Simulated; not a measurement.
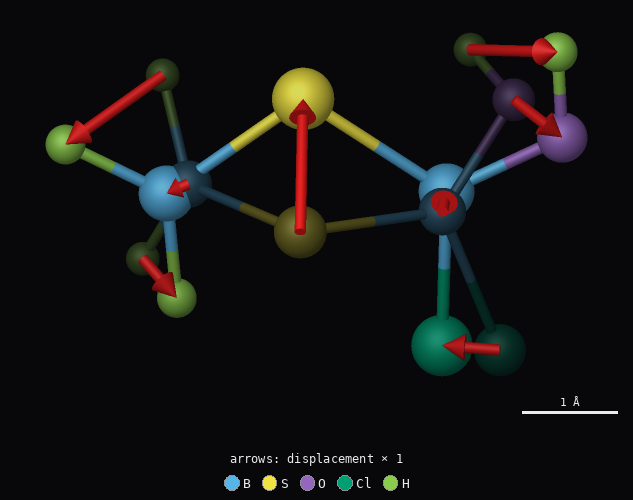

A relaxation of B₂H₃SOCl (coarse preliminary run). The starting structure is drawn faded, the final one solid; red arrows show the displacements, at their true length. The two geometries are superimposed by the best rigid fit.

Style: ball-and-stick. Shown face on.

The start comes from a force field.

Method: RKS PBE-D4/def2-SVP.

Input
```yaml
crystal:
  periodic: [false, false, false]
  atoms:
    - {symbol: B, position_ang: [-0.668700, -0.027400, 1.438400]}
    - {symbol: S, position_ang: [-0.280000, 1.491400, 0.345200]}
    - {symbol: B, position_ang: [0.611300, 0.416000, -0.905500]}
    - {symbol: O, position_ang: [0.009500, -0.141400, -2.039200]}
    - {symbol: Cl, position_ang: [2.451300, 0.097900, -0.698800]}
    - {symbol: H, position_ang: [0.011600, -0.302700, 2.291800]}
    - {symbol: H, position_ang: [-1.691400, -0.576300, 1.236200]}
    - {symbol: H, position_ang: [-0.351500, -1.014600, -1.723900]}
basis:
  gaussian: {orbitals: def2-SVP}
hamiltonian: {xc: pbe, dispersion: d4}
relax: {f_tol: 0.03, max_steps: 200}
```

### Describe the change and its energy.

After 24 accepted moves (27 points after the start) the energy has fallen by 1.731 eV. The largest force component goes from 2.1 to 0.023 eV/Å. The line search rejected the trial steps at points 14, 17, 20 of the run, counted from 0. The largest move after the best rigid fit is that of S2, 1.73 Å. By element the largest moves are S 1.73 Å, H 1.34 Å, O 0.66 Å, Cl 0.61 Å, B 0.44 Å. Some distances before and after: B1–S2 1.911 → 1.791 Å, B3–Cl5 1.879 → 1.761 Å, B1–H6 1.126 → 1.210 Å, B3–O4 1.399 → 1.355 Å. Bond angles that change, for instance: B1–S2–B3 91.3° → 107.7°, B3–O4–H8 104.4° → 113.1°, S2–B3–O4 124.4° → 118.4°. Among other motions, groups turn about B1–S2 by about 90°, B3–O4 by about 85°, S2–B3 by about 85°.

Run time: a run of the calculation behind this (8 atoms in its input) took 37 s of wall time on 2 threads of Intel Xeon Platinum 8488C. Command: `dft run in.yaml --threads 2 --pin off --events-out ev --progress --plain --max-ram 4352MiB`. The host was shared, and the program was a development build.
